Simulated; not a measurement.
**Band gap of InS (GaSe type monolayer) from density functionals to GW**

Aim: the gap of InS (GaSe type monolayer) at several levels of theory on one structure, with the time that each takes.

Method: density functionals, hybrids and G0W0, plane waves, PAW.

## (1) Set-up

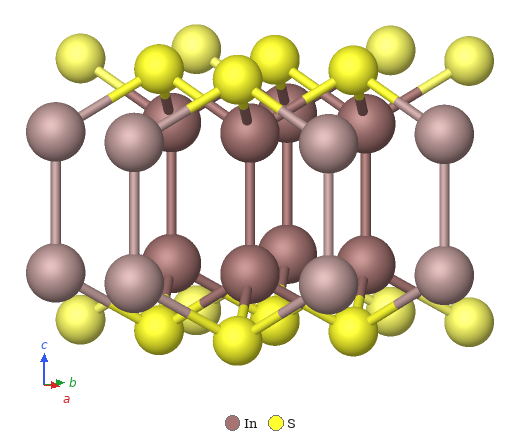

The starting structure, seen from the side, with the c axis up (indium brown, sulfur yellow). 2×2×1 cells are drawn. Some periodic images of atoms are drawn too.

The cell holds 4 atoms: 2 In and 2 S. Its edges and angles: a = 3.875 Å, b = 3.875 Å, c = 33.600 Å, α = 90.0°, β = 90.0°, γ = 120.0°. Vacuum lies along c.

The structure was relaxed with PBE-D3(BJ). At the settings of the band run the largest force is still 0.07 eV/Å. The runs that relaxed it are not among those shown. The Coulomb interaction is cut off across the vacuum.

## (2) PBE on the 6×6×1 mesh

Levels along a band path, at the cheap level, show where the edges lie and whether the meshes to come will hold them.

This step: DFT, PBE, plane waves, PAW; PAW set soft_1.

The input, input.yaml:

```yaml
crystal:
  lattice:
    - [3.8746893249, 0.0, 0.0]
    - [-1.9373446625, 3.3555793872, 0.0]
    - [0.0, 0.0, 33.6]
  atoms:
    - { symbol: In, position: [0.3333333333, 0.6666666667, 0.5416468943] }
    - { symbol: In, position: [0.3333333333, 0.6666666667, 0.4583531057] }
    - { symbol: S, position: [0.6666666667, 0.3333333333, 0.5771881512] }
    - { symbol: S, position: [0.6666666667, 0.3333333333, 0.4228118488] }
  periodic: [true, true, false]
kpoints:
  mp_grid: { grid: [6, 6, 1] }
  band_path:
    path:
      - [0, 0, 0]
      - [0.5, 0, 0]
      - [0.3333333333333, 0.3333333333333, 0]
      - [0, 0, 0]
    npoints: 10
hamiltonian:
  xc: pbe
  pseudopotentials: { kind: paw, paw: { folder: soft_1 } }
scf:
  occupations: { method: fermi_dirac, width: 0.02 }
  n_extra_bands: 5
output:
  eigenvalues: true
  forces: true
  stress: true
  write_density: true
  write_potential: true
  elf: true
  volumetric_format: npy
```

Run with:

```console
$ dft run input.yaml --threads 8 --pin off --max-ram 17510MiB --backend cpu --events-out ev --progress --plain --runs-dir out
```

Numbers of over 12 decimals in the logs are rounded to 6 here.

The program printed:

```text
scf.n_extra_bands = 5 over 19 filled bands (N_el = 38.0): the run solves 24 bands
Engine: dft, x86_64-unknown-linux-gnu
Pseudopotentials: kind: paw
Pseudopotential: In, paw, valence charge 13, recommended cutoff 420 eV (normal), soft_1/In.paw
Pseudopotential: S, paw, valence charge 6, recommended cutoff 420 eV (normal), soft_1/S.paw
Functional definition: PBE
  parameter kappa = 0.804
  parameter beta = 0.066725
  exchange = pbe_x(kappa = kappa, mu = beta*pi^2/3)
  correlation = pbe_c(beta = beta)
Crystal: 4 atoms, lattice volume = 436.861 Å³
Basis set: ecut = 420 eV, 8657 PW (Γ), exchange–correlation on 54×54×450 points (8 copies of the dense FFT grid, shifted against one another)
Bands: 24, of which v1, the nominal top of the filled ones, is band 19 counted from 1 (18 counted from 0)
Symmetry: 12 space group operations
Space group: P-6m2 (ITA 187), of the structure as read, at distance tolerance 7.6e-5 Å
k-points: 7 of 36 (time reversal used)
Non-local potential: In, projectors of the file, l = 0: 2, l = 1: 2, l = 2: 2, l = 3: 1
Non-local potential: S, projectors of the file, l = 0: 2, l = 1: 2, l = 2: 1
PAW form: soft (Blöchl's): semilocal exchange-correlation on the pseudo side does not see the compensation charge
PAW one-centre angular grid: In, 590 points (default); XC on 64 Gauss nodes
PAW one-centre angular grid: S, 110 points (default); XC on 64 Gauss nodes
Initial density: superposition of atomic densities (neutral atoms: chi_scale 0, normalization atom)
Initial wavefunctions: pseudopotential atomic-orbital guess
Functional: x = pbe(κ = 0.804, μ = 0.219515), c = pbe(β = 0.066725)
SCF iter   1: F=—  HF=-13002.891366 eV  |F-HF|=—  |Δ(HF+E_count)|=         —  Δρ=1.90e-2  dr2=3.37e0  ethr=3.10e-3  ⟨swp⟩=17.7  Hψ=1475  notcnv=0
preconditioner: auto → Resta (q_TF=auto, 1.816 Å⁻¹)  ε∞=1.7  [insulator: Δε(μ)=2.037 eV  Ē_g=13.421 eV  σ=0.020 eV  W_gap=1.00  n_scr=18 (ndim 8)  ℏωp=11.0 eV  f_vac=0.729  D(μ)=0.00/eV (n_scr^D=0)  ε∞_Penn≈1.7  vacuum switching on, ρ_ref=1.3e-2 e/Å³]
SCF iter   2: F=—  HF=-13002.231944 eV  |F-HF|=—  |Δ(HF+E_count)|=   6.59e-1  Δρ=1.01e-2  dr2=1.08e0  ethr=3.10e-3  ⟨swp⟩=5.0  Hψ=503  notcnv=0  defer=7
SCF iter   3: F=—  HF=-13002.077144 eV  |F-HF|=—  |Δ(HF+E_count)|=   1.55e-1  Δρ=5.15e-3  dr2=1.36e-1  ethr=2.84e-3  ⟨swp⟩=4.4  Hψ=382  notcnv=0  defer=7
SCF iter   4: F=—  HF=-13002.065563 eV  |F-HF|=—  |Δ(HF+E_count)|=   1.16e-2  Δρ=1.99e-3  dr2=1.39e-2  ethr=3.57e-4  ⟨swp⟩=3.7  Hψ=379  notcnv=0  defer=7
SCF iter   5: F=—  HF=-13002.066367 eV  |F-HF|=—  |Δ(HF+E_count)|=   8.04e-4  Δρ=2.80e-4  dr2=3.56e-4  ethr=3.65e-5  ⟨swp⟩=2.9  Hψ=298  notcnv=0  defer=7
SCF iter   6: F=—  HF=-13002.066534 eV  |F-HF|=—  |Δ(HF+E_count)|=   1.67e-4  Δρ=5.66e-5  dr2=1.78e-5  ethr=9.38e-7  ⟨swp⟩=3.3  Hψ=414  notcnv=0  defer=7
SCF iter   7: F=—  HF=-13002.066534 eV  |F-HF|=—  |Δ(HF+E_count)|=   7.33e-8  Δρ=1.13e-5  dr2=1.20e-6  ethr=4.69e-8  ⟨swp⟩=3.1  Hψ=359  notcnv=0  defer=6
SCF iter   8: F=-13002.066535 eV  HF=-13002.066535 eV  |F-HF|=1.20e-8  |Δ(HF+E_count)|=   8.56e-7  Δρ=2.90e-6  dr2=4.24e-8  ethr=2.63e-10  ⟨swp⟩=23.0  Hψ=2213  notcnv=0
SCF 1 converged in 8 iterations: F = -13002.066535 eV  dr2 = 4.24e-8
[...]
NSCF: frozen V_eff on 31 k-points
SCF converged after 8 iterations
Free energy (F): -13002.066535 eV
Harris-Foulkes:  -13002.066535 eV  (|F-HF|=1.20e-8)
Internal energy: -13002.066535 eV  (E = F + TS)
E sigma→0 (E₀):  -13002.066535 eV
Fermi energy:    -5.460655 eV
--- Per-component energies (eV) ---
  E_band       = -596.263138
  E_kinetic    = 646.663196
  E_local      = -64767.058623  (includes V_loc(G=0)·N_el)
  E_nonlocal   = 723.579212
  E_hartree    = 31858.875396
  E_xc         = -462.026374
  E_vxc        = -341.957651  (∫ρ·V_xc dr)
  E_paw        = -9636.849215  (= ΣΔE_a)
  E_vpaw       = -575.259564  (= ΣTr[D̂ρ^β])
  E_aug_tail   = 0.000293  (compensation charges beyond the density's cutoff)
  E_ewald      = 28634.749579
  E_smearing   = -0.000000  (= −TS)
  E_closure    = 0.000000  (closes the sum)
  Σ components = -13002.066535   (vs F -13002.066535, Δ=0.00e0)
--- Forces (eV/Å), atoms counted from 1 ---
  atom   1  In    -0.00000000    -0.00000000     0.06020422
  atom   2  In    -0.00000000    -0.00000000    -0.06020422
  atom   3  S      0.00000000     0.00000000     0.06728910
  atom   4  S      0.00000000     0.00000000    -0.06728910
  max |Σ_I F_I| component: 3.24e-17 eV/Å
--- 2D stress c σ (N/m, compression-positive) ---
        1.123916       0.000000       0.000000
        0.000000       1.123916       0.000000
        0.000000       0.000000       0.000000
  P = ½ c Tr σ = 1.1239 N/m
--- Band table (eV; the first three rows and the last of 7) ---
  k-point 0: bands = [... 15 lower, -7.1194, -7.0579, -7.0579, -6.4926, -4.5501, -3.1141, -0.7843, -0.7843, ... 1 higher]
  k-point 1: bands = [... 15 lower, -7.9813, -7.4052, -7.3134, -6.4074, -3.7010, -2.4524, -1.6392, -0.6910, ... 1 higher]
  k-point 2: bands = [... 15 lower, -8.1856, -7.9009, -7.7603, -6.6648, -3.6524, -3.4159, -1.6145, -1.1933, ... 1 higher]
  k-point 6: bands = [... 15 lower, -9.3508, -8.1884, -7.7792, -7.2946, -3.6757, -2.8666, -2.1400, -1.0937, ... 1 higher]
```

Elapsed: 2.2 s, on 8 threads of INTEL XEON PLATINUM 8581C at 2.10GHz (Emerald Rapids), shared host; peak memory 0.96 GiB.

Numbers from this step:

```
filled bands                    : 19
gap                             : 1.854 eV
valence top at                  : k = (0.100, 0.100, 0.000)
conduction bottom at            : Γ
least direct gap                : 1.942 eV
cell height                     : 33.60 Å
thickness between outer atoms   : 5.187 Å
ionisation potential (top face) : 6.404 eV
electron affinity (top face)    : 4.550 eV
```

The gap is indirect, with the least direct gap 0.09 eV higher.

## (3) PBE+SOC on the 6×6×1 mesh

The many-body steps leave out spin-orbit coupling, so its effect is taken from a two-component run, with twice the bands.

This step: DFT, PBE with spin-orbit coupling, plane waves, PAW; PAW set soft_1.

The input, input.yaml:

```yaml
crystal:
  lattice:
    - [3.8746893249, 0.0, 0.0]
    - [-1.9373446625, 3.3555793872, 0.0]
    - [0.0, 0.0, 33.6]
  atoms:
    - { symbol: In, position: [0.3333333333, 0.6666666667, 0.5416468943] }
    - { symbol: In, position: [0.3333333333, 0.6666666667, 0.4583531057] }
    - { symbol: S, position: [0.6666666667, 0.3333333333, 0.5771881512] }
    - { symbol: S, position: [0.6666666667, 0.3333333333, 0.4228118488] }
  periodic: [true, true, false]
kpoints:
  mp_grid: { grid: [6, 6, 1] }
  band_path:
    path:
      - [0.0, 0.0, 0.0]
      - [0.5, 0.0, 0.0]
      - [0.3333333333, 0.3333333333, 0.0]
      - [0.1, 0.1, 0.0]
    npoints: 1
hamiltonian:
  xc: pbe
  pseudopotentials: { kind: paw_fr, paw: { folder: soft_1 } }
scf:
  occupations: { method: fixed }
  n_extra_bands: 10
magnetization:
  noncollinear: true
  spin_orbit: true
output:
  eigenvalues: true
  forces: true
  stress: true
```

The program printed:

```text
[...]
non-collinear run that drives no moment, with spin-orbit: no starting moment large enough to seed its density (crystal.atoms[].spin), no starting occupations that ask for one, no magnetisation constraint and no magnetic field, so the semilocal B_xc is pinned to zero
Crystal: 4 atoms, lattice volume = 436.861 Å³
Basis set: ecut = 420 eV, 8657 PW (Γ), exchange–correlation on 54×54×450 points (8 copies of the dense FFT grid, shifted against one another)
Bands: 48, of which v1, the nominal top of the filled ones, is band 38 counted from 1 (37 counted from 0)
Symmetry: 12 space group operations + 12 with time reversal
[...]
k-points: 7 of 36 (time reversal used)
Projection manifold: j_resolved (fully-relativistic pseudo-atomic orbitals)
[...]
atom   1  In    -0.00000000    -0.00000000     0.05619729
  atom   2  In    -0.00000000    -0.00000000    -0.05619729
  atom   3  S      0.00000000     0.00000000     0.06084544
  atom   4  S      0.00000000     0.00000000    -0.06084544
  max |Σ_I F_I| component: 3.70e-17 eV/Å
--- 2D stress c σ (N/m, compression-positive) ---
        1.078569       0.000000       0.000000
        0.000000       1.078569       0.000000
        0.000000       0.000000       0.000000
  P = ½ c Tr σ = 1.0786 N/m
--- Band table (eV; the first three rows and the last of 7) ---
  k-point 0: bands = [... 34 lower, -7.0197, -7.0197, -6.4863, -6.4863, -4.5462, -4.5462, -3.1237, -3.1237, ... 6 higher]
  k-point 1: bands = [... 34 lower, -7.3140, -7.3140, -6.4049, -6.4049, -3.6968, -3.6968, -2.4646, -2.4646, ... 6 higher]
  k-point 2: bands = [... 34 lower, -7.7612, -7.7612, -6.6627, -6.6627, -3.6529, -3.6529, -3.4109, -3.4109, ... 6 higher]
  k-point 6: bands = [... 34 lower, -7.8019, -7.7608, -7.3022, -7.2829, -3.7105, -3.6323, -2.8767, -2.8465, ... 6 higher]
  ° read free of the cell's end (the report's vacuum.weakly_bound_levels)
[key lines of the parts left out:]
SCF converged after 9 iterations
Magnetization: |M| = 0.0000 μB,  M = (+0.0000, +0.0000, +0.0000) μB
Free energy (F): -13005.914398 eV
Fermi energy:    -6.404869 eV
```

Run time: 6.1 s. Hardware: 8 threads; peak memory 2.4 GiB; 43 s of CPU time.

This step gave:

- gap: 1.854 eV
- valence top at: k = (0.100, 0.100, 0.000)
- conduction bottom at: Γ
- least direct gap: 1.940 eV
- cell height: 33.60 Å
- thickness between outer atoms: 5.187 Å
- ionisation potential (top face): 6.400 eV
- electron affinity (top face): 4.546 eV

The gap is that of PBE.

## (4) HSE06 on the 3×3×1 mesh

HSE06 mixes in a quarter of exact exchange at short range. Exchange couples all pairs of k points, which makes a full band path dear, so levels are read on the mesh and at chosen points.

This step: DFT, HSE06, plane waves, PAW; PAW set soft_1.

input.yaml, as its differences from that of step 3:

```diff
@@ -12,3 +12,3 @@
 kpoints:
-  mp_grid: { grid: [6, 6, 1] }
+  mp_grid: { grid: [3, 3, 1] }
   band_path:
@@ -21,13 +21,12 @@
 hamiltonian:
-  xc: pbe
-  pseudopotentials: { kind: paw_fr, paw: { folder: soft_1 } }
+  xc: hse06
+  pseudopotentials: { kind: paw, paw: { folder: soft_1 } }
 scf:
   occupations: { method: fixed }
-  n_extra_bands: 10
-magnetization:
-  noncollinear: true
-  spin_orbit: true
+  n_extra_bands: 5
 output:
   eigenvalues: true
-  forces: true
-  stress: true
+  write_density: true
+  write_potential: true
+  elf: true
+  volumetric_format: npy
```

The program printed:

```text
[...]
exact exchange: scf.exx.singularity resolves to wigner_seitz, which cuts the screened interaction at the faces of the exchange supercell's Wigner-Seitz cell, so that each pair interacts once, at the shortest of its separations (the periodic images that this leaves out come, for a point-like exchange hole, to about 0.001 eV on a filled level). The cut falls within the interaction's reach, and what an exchange supercel [...]
[...]
Internal energy: -13010.894091 eV  (E = F + TS)
E sigma→0 (E₀):  -13010.894091 eV
Fermi energy:    -7.004368 eV
[...]
--- Band table (eV) ---
  k-point 0: bands = [... 15 lower, -7.7803, -7.7133, -7.7133, -7.0044, -4.2038, -2.7307, -0.3376, -0.3376, ... 1 higher]
  k-point 1: bands = [... 15 lower, -8.9508, -8.6279, -8.4794, -7.2205, -3.4524, -3.0003, -1.2659, -0.7927, ... 1 higher]
  k-point 2: bands = [... 15 lower, -10.1834, -8.9774, -8.5330, -7.8734, -3.5600, -2.4116, -1.8884, -0.7073, ... 1 higher]
  the weakly bound empty levels are not read free of the cell's end (exact_exchange)
[key lines of the parts left out:]
Free energy (F): -13010.894091 eV
```

Run time: 15 s. Hardware: 8 threads; peak memory 1.1 GiB; 87 s of CPU time.

This step gave:

| Property | Result |
| --- | --- |
| gap | 2.731 eV |
| valence top at | k = (0.100, 0.100, 0.000) |
| conduction bottom at | Γ |
| least direct gap | 2.801 eV |
| ionisation potential (top face) | 6.934 eV |
| electron affinity (top face) | 4.204 eV |

The gap stands +0.88 eV against PBE.

## (5) G0W0@PBE, 6×6×1 mesh, 404 empty bands, screening to 55 eV, PAW set soft_1 files

G0W0 replaces the xc potential by the self-energy, built once from these orbitals. Only a window of levels is corrected, while the sums run over the empty bands that the input names. This step takes PAW set soft_1 files.

This step: G0W0 on PBE, plane waves, PAW; PAW set soft_1.

The input, input.yaml:

```yaml
crystal:
  lattice:
    - [3.8746893249, 0.0, 0.0]
    - [-1.9373446625, 3.3555793872, 0.0]
    - [0.0, 0.0, 33.6]
  atoms:
    - { symbol: In, position: [0.3333333333, 0.6666666667, 0.5416468943] }
    - { symbol: In, position: [0.3333333333, 0.6666666667, 0.4583531057] }
    - { symbol: S, position: [0.6666666667, 0.3333333333, 0.5771881512] }
    - { symbol: S, position: [0.6666666667, 0.3333333333, 0.4228118488] }
  periodic: [true, true, false]
kpoints:
  mp_grid: { grid: [6, 6, 1] }
hamiltonian:
  xc: pbe
  pseudopotentials: { kind: paw, paw: { folder: soft_1 } }
scf:
  occupations: { method: fixed }
  convergence: { dr2_threshold: 1.0e-10 }
gw:
  n_empty_bands: 404
  ecut_chi: 55.0
  qp_bands: [v2, c2]
  qp_kpoints: band_edges
  screening: { model: contour_deformation }
```

The program printed:

```text
[...]
Crystal: 4 atoms, lattice volume = 436.861 Å³
Basis set: ecut = 420 eV, 8657 PW (Γ)
Bands: 23, of which v1, the nominal top of the filled ones, is band 19 counted from 1 (18 counted from 0)
Symmetry: 12 space group operations
[...]
k-points: 7 of 36 (time reversal used)
[...]
1    21     -2.4524    -7.4734    -3.6264   -11.8409  0.7764    -1.6984    -1.7113  root
[...]
6    18     -7.7791   -17.6217     2.6559   -14.3444  0.7091    -8.4152    -8.4006  root
     6    19     -7.2946   -15.1387     1.3714   -13.0699  0.7598    -8.0027    -7.9920  root
     6    20     -3.6757    -7.2372    -3.0067   -10.7410  0.7812    -3.1739    -3.1786  root
     6    21     -2.8666   -10.4528    -3.5359   -15.0048  0.7658    -1.8257    -1.8505  root
[key lines of the parts left out:]
SCF converged after 11 iterations
Free energy (F): -13002.066605 eV
Fermi energy:    -6.407394 eV
```

The job ended after 68 s (8 threads; peak memory 7.3 GiB).

This step gave:

| Property | Result |
| --- | --- |
| bands summed | 423 |
| plane waves in the screening matrix | 419 |
| G0W0 gap on the mesh | 3.187 eV |
| k of the valence top | 0, 0.1667, 0 |
| k of the conduction bottom | 0, 0, 0 |
| starting gap on the mesh | 1.857 eV |
| least direct G0W0 gap on the computed points | 3.281 eV |

The gap on the mesh goes from 1.86 eV to 3.19 eV, a correction of +1.33 eV. Between the two edge states, bare exchange in place of the xc potential would open the gap by 5.83 eV, and correlation takes back 4.50 eV.

## (6) All levels together

Times are wall times on 8 threads of INTEL XEON PLATINUM 8581C at 2.10GHz (Emerald Rapids), shared host, good to a factor of about two. G0W0 rows are gaps on the mesh, lowered by the amount that the mesh misses the start's edges, a rough step that assumes the same correction there, and left as they are where G0W0 moved an edge. Each GW time includes its own self-consistent start, and the row with a band path holds that path's cost.

```
   level   mesh  empty bands, cutoff  gap (eV)  least direct gap (eV)   time
     PBE  6×6×1                    -      1.85                   1.94  2.2 s
 PBE+SOC  6×6×1                    -      1.85                   1.94  6.1 s
   HSE06  3×3×1                    -      2.73                   2.80   15 s
G0W0@PBE  6×6×1           404, 55 eV      3.18                      -   68 s
```

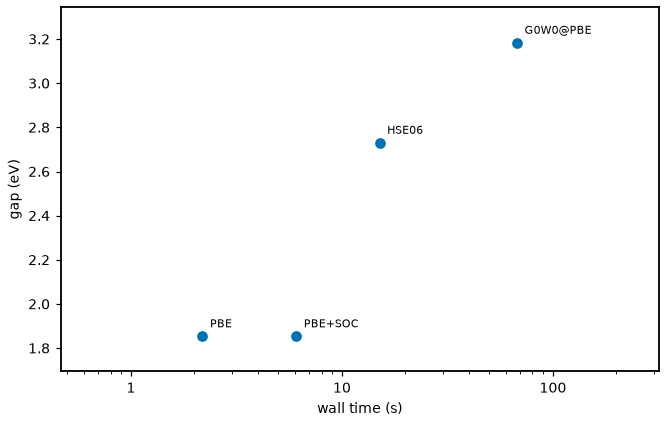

Gap against wall time for each level.

## (7) Summary of results

* PBE: 1.85 eV
* PBE+SOC: 1.85 eV
* HSE06: 2.73 eV
* G0W0@PBE: 3.18 eV (423 bands)
* how G0W0 is read: gap on the mesh, lowered by the amount that the mesh misses the start's edges, a rough step that assumes the same correction there
* known limits: not at the basis limit; coarse mesh for a sheet; no spin-orbit coupling

What this shows: No functional comes within 0.25 eV of G0W0@PBE. Of the functionals, HSE06 lies nearest G0W0@PBE (−0.45 eV), at 0.22 times its time. Spin-orbit coupling changes the PBE gap by −0.0001 eV; only rows marked SOC hold it. Bands and cutoff are finite, so the gap is not at the basis limit. The miss can reach some tenths of an eV and take either sign; the mesh is an error of its own. The mesh in the plane is coarse for a sheet; gap and any exciton binding can still move on denser ones.

[Paths, hosts, dates, memory and timing lines, banners, echoed tables and standing remarks are left out of the program output.]

[Logs are printed without paths, hosts, clocks, repeated set-up lines and the standing remarks that a program may print on its own settings, such as how far it seeks lower states.]

[Runs of the session that timed out or met a known fault of the program may be left out.]

[Cells called generated may have been cut or substituted from an entry of the Crystallography Open Database or the Materials Project.]

[Hosts, paths, dates, database ids (printed as entryN), source tags and the programs' standing remarks are cut or masked in the printed files.]
